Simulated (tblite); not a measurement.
**Run report: C4H12OP2S, geometry relaxation (part 1 of 2)**

The run: geometry relaxation of C4H12OP2S. Method and program: GFN2-xTB geometry optimisation, gas phase (tblite 0.8.0).

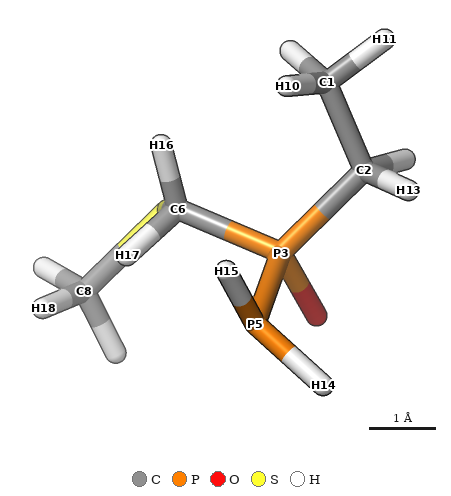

*The structure as given in the input (stick view, seen at a tilt; atoms are numbered from 1 in the order of the input).*

Bond lengths as drawn: C–C 1.52 Å, C–H 1.10 to 1.13 Å, C–P 1.80 to 1.81 Å, C–S 1.81 to 1.83 Å, H–P 1.44 Å, O–P 1.53 Å and P–P 2.15 Å.

The input
```
{"job": {"kind": "relax", "xc": "GFN2-xTB", "basis": "xTB"}, "charge": 0, "multiplicity": 1}
C     -2.202900    -1.431000     0.019200
C     -1.857600    -0.398600    -1.036800
P     -0.419800     0.602100    -0.584300
O      0.245100     0.996700    -1.899300
P     -0.984500     2.389000     0.468500
C      0.760600    -0.266700     0.459900
S      2.074300    -1.069400    -0.498200
C      3.651800    -0.194900    -0.186500
H     -1.462300    -2.238500     0.088500
H     -2.409100    -0.962500     1.019400
H     -3.164300    -1.910500    -0.324200
H     -1.737700    -0.943200    -1.985300
H     -2.753400     0.258800    -1.136500
H     -1.572500     3.395500    -0.379700
H     -1.701300     2.154400     1.693400
H      0.285400    -0.938300     1.208500
H      1.266000     0.535100     1.072300
H      3.592400     0.425700     0.730800
H      3.882200     0.510300    -1.018400
H      4.502300    -0.903400    -0.124300
```

The first line tells a small driver script what to run in tblite; the rest is the geometry in Å.

Machine: 1 CPU thread, shared host.

Launch command:
```bash
OMP_NUM_THREADS=1 python <driver script> task.json out
```

Output
```
step      E/eV     max force
  0    -735.08493    4.691
  1    -735.51815    3.090
  2    -735.76289    1.806
  3    -736.02418    1.186
  4    -736.21250    1.378
  5    -736.31094    0.934
  6    -736.37749    0.489
  7    -736.39731    0.350
  8    -736.41635    0.338
  9    -736.43367    0.379
 10    -736.45316    0.404
 11    -736.47081    0.360
 12    -736.48792    0.364
 13    -736.50404    0.335
 14    -736.51787    0.291
 15    -736.52850    0.217
 16    -736.53623    0.201
 17    -736.54195    0.178
 18    -736.54667    0.156
 19    -736.55103    0.181
 20    -736.55645    0.242
 21    -736.56443    0.256
 22    -736.57463    0.268
 23    -736.58419    0.232
 24    -736.59136    0.176
 25    -736.59718    0.199
 26    -736.60295    0.169
 27    -736.60927    0.207
 28    -736.61564    0.249
 29    -736.62173    0.215
 30    -736.62810    0.198
 31    -736.63519    0.216
 32    -736.64289    0.220
 33    -736.65061    0.234
 34    -736.65787    0.177
 35    -736.66438    0.175
 36    -736.66981    0.157
 37    -736.67454    0.211
 38    -736.67937    0.193
 39    -736.68436    0.186
 40    -736.68795    0.175
 41    -736.69191    0.176
 42    -736.69579    0.166
 43    -736.70567    0.184
 44    -736.71050    0.195
 45    -736.71895    0.205
 46    -736.72591    0.202
 47    -736.73616    0.298
 48    -736.74526    0.324
 49    -736.75260    0.364
 50    -736.75912    0.201
 51    -736.76505    0.148
 52    -736.77084    0.199
 53    -736.77675    0.222
 54    -736.78207    0.166
 55    -736.78590    0.151
 56    -736.78894    0.130
 57    -736.79163    0.168
 58    -736.79389    0.112
 59    -736.79586    0.118
 60    -736.79726    0.087
 61    -736.79847    0.098
 62    -736.80046    0.106
 63    -736.80248    0.105
 64    -736.80444    0.113
 65    -736.80643    0.114
 66    -736.80856    0.093
 67    -736.81070    0.099
 68    -736.81271    0.109
 69    -736.81469    0.112
 70    -736.81669    0.121
 71    -736.81873    0.126
 72    -736.82093    0.134
 73    -736.82356    0.115
 74    -736.82679    0.126
 75    -736.83016    0.119
 76    -736.83247    0.121
 77    -736.83428    0.116
 78    -736.83624    0.110
 79    -736.83888    0.142
 80    -736.84130    0.098
 81    -736.84293    0.071
 82    -736.84376    0.067
 83    -736.84474    0.069
 84    -736.84596    0.073
 85    -736.84707    0.085
 86    -736.84793    0.080
 87    -736.84879    0.083
 88    -736.84979    0.089
 89    -736.85069    0.071
 90    -736.85133    0.043
 91    -736.85175    0.043
 92    -736.85227    0.049
 93    -736.85302    0.068
 94    -736.85389    0.070
 95    -736.85468    0.056
 96    -736.85536    0.057
 97    -736.85611    0.073
 98    -736.85710    0.095
 99    -736.85814    0.089
100    -736.85903    0.081
101    -736.85966    0.078
102    -736.86023    0.040
103    -736.86048    0.030
104    -736.86077    0.032
105    -736.86102    0.031
106    -736.86131    0.033
107    -736.86155    0.029
108    -736.86176    0.034
109    -736.86196    0.037
110    -736.86226    0.040
111    -736.86270    0.061
112    -736.86320    0.053
113    -736.86362    0.043
114    -736.86390    0.036
115    -736.86413    0.040
116    -736.86440    0.043
117    -736.86470    0.039
118    -736.86494    0.036
119    -736.86509    0.030
120    -736.86520    0.025
121    -736.86529    0.025
122    -736.86540    0.030
123    -736.86550    0.027
124    -736.86563    0.032
125    -736.86582    0.031
126    -736.86613    0.046
127    -736.86662    0.067
128    -736.86724    0.067
129    -736.86785    0.066
130    -736.86836    0.058
131    -736.86876    0.047
132    -736.86918    0.061
133    -736.86958    0.052
134    -736.86990    0.053
135    -736.87013    0.042
136    -736.87030    0.031
137    -736.87042    0.026
138    -736.87051    0.028
139    -736.87059    0.025
140    -736.87066    0.020
141    -736.87072    0.021
142    -736.87076    0.019
143    -736.87081    0.022
144    -736.87085    0.019
145    -736.87090    0.016
146    -736.87096    0.015
147    -736.87102    0.022
148    -736.87110    0.027
149    -736.87118    0.022
150    -736.87125    0.017
151    -736.87129    0.011
152    -736.87132    0.010
153    -736.87133    0.009
```

Trajectory as extended XYZ (Å, eV, eV/Å), 11 of the 154 frames kept, from step=0 to step=153
```
20
Properties=species:S:1:pos:R:3:forces:R:3 step=0 energy=-735.08493
C    -2.2029   -1.4310    0.0192   -1.4230  -0.5910   0.3730
C    -1.8576   -0.3986   -1.0368   -1.3710  -0.9250   0.2720
P    -0.4198    0.6021   -0.5843    0.6250   1.3720  -4.4420
O     0.2451    0.9967   -1.8993   -1.0330  -0.2160   2.5800
P    -0.9845    2.3890    0.4685    1.4180   1.4780   1.2410
C     0.7606   -0.2667    0.4599    0.8840   0.5180   2.1030
S     2.0743   -1.0694   -0.4982    0.2090  -0.6830  -0.1490
C     3.6518   -0.1949   -0.1865    0.4910   1.1310   0.0290
H    -1.4623   -2.2385    0.0885   -0.1340   0.4440   0.1350
H    -2.4091   -0.9625    1.0194    0.3780  -0.4790  -0.8410
H    -3.1643   -1.9105   -0.3242    0.7970   0.2680   0.5560
H    -1.7377   -0.9432   -1.9853    0.3790   0.5160   0.1360
H    -2.7534    0.2588   -1.1365    0.7010  -0.0660  -0.1070
H    -1.5725    3.3955   -0.3797   -0.3400  -1.4020   0.5490
H    -1.7013    2.1544    1.6934   -0.2750  -0.0300  -1.3850
H     0.2854   -0.9383    1.2085    0.3590   0.0780  -0.6430
H     1.2660    0.5351    1.0723   -0.3700  -0.4610  -0.4720
H     3.5924    0.4257    0.7308   -0.0360  -0.6180  -0.4090
H     3.8822    0.5103   -1.0184   -0.3900  -0.5450   0.3940
H     4.5023   -0.9034   -0.1243   -0.8670   0.2100   0.0810
20
Properties=species:S:1:pos:R:3:forces:R:3 step=15 energy=-736.52850
C    -2.2343   -1.4302    0.0622    0.0200   0.0820  -0.0980
C    -1.8603   -0.3641   -0.9594    0.1200   0.0290   0.0030
P    -0.3687    0.7141   -0.6435   -0.0850   0.1140   0.1640
O     0.2047    1.1692   -1.9139    0.1360  -0.0690  -0.0960
P    -0.7316    2.4870    0.5848   -0.1820   0.0360   0.0470
C     0.8105   -0.2055    0.4652    0.0200  -0.0170   0.0570
S     2.0636   -1.1724   -0.4268   -0.0420  -0.0850   0.0570
C     3.5650   -0.1768   -0.1860    0.0380   0.0560  -0.0300
H    -1.4553   -2.1929    0.1150   -0.0870   0.1280   0.0930
H    -2.4030   -1.0002    1.0540    0.0780  -0.0760  -0.1710
H    -3.1565   -1.9209   -0.2592    0.1010   0.0720   0.0690
H    -1.5729   -0.8098   -1.9155   -0.1180  -0.1030  -0.0060
H    -2.7019    0.3134   -1.1557    0.1370  -0.0290   0.0610
H    -1.5947    2.9957   -0.3826   -0.0040  -0.0550   0.0980
H    -1.7507    1.9541    1.3699    0.0030  -0.0050  -0.1060
H     0.2727   -0.8964    1.1144    0.0010   0.0540   0.0030
H     1.3190    0.5446    1.0808   -0.0320  -0.1050  -0.0770
H     3.5018    0.3813    0.7451   -0.0230  -0.1080  -0.0260
H     3.6977    0.5058   -1.0212   -0.0400  -0.0150  -0.0040
H     4.3897   -0.8854   -0.1402   -0.0410   0.0950  -0.0380
20
Properties=species:S:1:pos:R:3:forces:R:3 step=31 energy=-736.63519
C    -2.1501   -1.3177    0.0642    0.0050  -0.0860   0.1060
C    -1.7440   -0.3178   -1.0013   -0.0630  -0.0250  -0.0110
P    -0.2476    0.7206   -0.6442   -0.0930   0.0990   0.1680
O     0.4522    1.1814   -1.8490   -0.0330  -0.0170  -0.0130
P    -0.8925    2.4060    0.6082   -0.0950   0.0560   0.0460
C     0.8229   -0.2265    0.5331    0.0500  -0.0610   0.1580
S     2.0247   -1.3141   -0.2848   -0.0730  -0.0250   0.0690
C     3.4558   -0.2088   -0.2414    0.0710   0.0570  -0.0110
H    -1.3924   -2.0819    0.1950    0.1050  -0.1180  -0.0730
H    -2.3036   -0.8387    1.0288   -0.0290   0.1250   0.0280
H    -3.0793   -1.8174   -0.2081    0.0180   0.0770  -0.0790
H    -1.5451   -0.8033   -1.9553    0.0570  -0.0820  -0.0650
H    -2.5538    0.3993   -1.1574   -0.0460   0.0560  -0.1220
H    -1.7328    2.9009   -0.3908    0.1100  -0.1110   0.0390
H    -1.9254    1.7040    1.2300    0.1000   0.0320  -0.0700
H     0.2242   -0.8473    1.1950   -0.0510   0.0130   0.0260
H     1.3843    0.4890    1.1408   -0.0770   0.0100  -0.0530
H     3.4822    0.2837    0.7288    0.0640  -0.0250  -0.0610
H     3.3696    0.5198   -1.0428    0.0340   0.0030   0.0140
H     4.3454   -0.8206   -0.3616   -0.0530   0.0220  -0.0970
20
Properties=species:S:1:pos:R:3:forces:R:3 step=46 energy=-736.72591
C    -2.1148   -1.2592    0.0337   -0.0360  -0.0570   0.0320
C    -1.6359   -0.3336   -1.0673    0.0970   0.0020   0.0830
P    -0.2035    0.7227   -0.5519    0.0640   0.1420   0.0890
O     0.5854    1.2412   -1.6798   -0.0700  -0.0760   0.0960
P    -0.9825    2.3561    0.6814    0.0850   0.0910  -0.0540
C     0.7929   -0.2074    0.7047    0.0550   0.0210   0.1000
S     1.9768   -1.3577   -0.0468    0.0140   0.0900  -0.0220
C     3.3586   -0.2206   -0.3482    0.1110  -0.0060   0.0000
H    -1.3860   -2.0510    0.1816   -0.0550  -0.1110   0.0210
H    -2.2478   -0.7403    0.9837   -0.0140   0.0850  -0.0640
H    -3.0695   -1.7008   -0.2388   -0.0250  -0.0870  -0.0250
H    -1.3115   -0.9049   -1.9393   -0.0010   0.0780  -0.0310
H    -2.4216    0.3668   -1.3764    0.0750  -0.0900  -0.0520
H    -1.7180    2.7679   -0.4170   -0.0590   0.1440  -0.0440
H    -2.0437    1.6348    1.1968   -0.0610  -0.0870   0.0430
H     0.1621   -0.7696    1.3897   -0.0340  -0.0600  -0.0720
H     1.3410    0.5300    1.2974    0.0890   0.0270  -0.0880
H     3.6863    0.2020    0.6039   -0.0810  -0.0360  -0.1410
H     3.0677    0.5615   -1.0498   -0.0570  -0.1510   0.1220
H     4.1589   -0.8273   -0.7700   -0.0970   0.0780   0.0080
20
Properties=species:S:1:pos:R:3:forces:R:3 step=61 energy=-736.79847
C    -2.1127   -1.2756   -0.0097    0.0070   0.0160  -0.0110
C    -1.4438   -0.3987   -1.0549   -0.0090   0.0090   0.0180
P    -0.1555    0.7729   -0.4277    0.0520  -0.0610  -0.0290
O     0.6530    1.3266   -1.5258   -0.0150  -0.0250   0.0760
P    -1.0646    2.3981    0.7179    0.0020   0.0070   0.0890
C     0.8161   -0.1461    0.8601    0.0210   0.0180  -0.0090
S     1.9259   -1.3732    0.1104   -0.0860   0.0350  -0.0320
C     3.2324   -0.2542   -0.4605   -0.0300  -0.0420   0.0040
H    -1.4948   -2.1384    0.2307    0.0110   0.0580   0.0150
H    -2.2980   -0.7127    0.9056   -0.0210  -0.0220   0.0020
H    -3.0712   -1.6339   -0.3815    0.0330  -0.0350  -0.0060
H    -0.9456   -0.9852   -1.8302   -0.0180  -0.0090   0.0230
H    -2.1785    0.2462   -1.5488    0.0280  -0.0070  -0.0530
H    -1.7448    2.8165   -0.4178   -0.0130   0.0020  -0.0250
H    -2.1310    1.6369    1.1753   -0.0250   0.0020  -0.0090
H     0.1523   -0.6767    1.5406    0.0130   0.0090  -0.0270
H     1.4158    0.5682    1.4276    0.0210   0.0280  -0.0040
H     3.7882    0.1129    0.3982   -0.0110   0.0250   0.0020
H     2.7671    0.5544   -1.0122    0.0400   0.0250  -0.0200
H     3.8845   -0.8273   -1.1099    0.0000  -0.0330  -0.0050
```

The GFN2-xTB geometry optimisation behind this (20 atoms in its input) needed 1.2 s on one thread of Arm Neoverse V2, with a peak memory of 0.18 GiB. The machine was shared, so the time is rough.
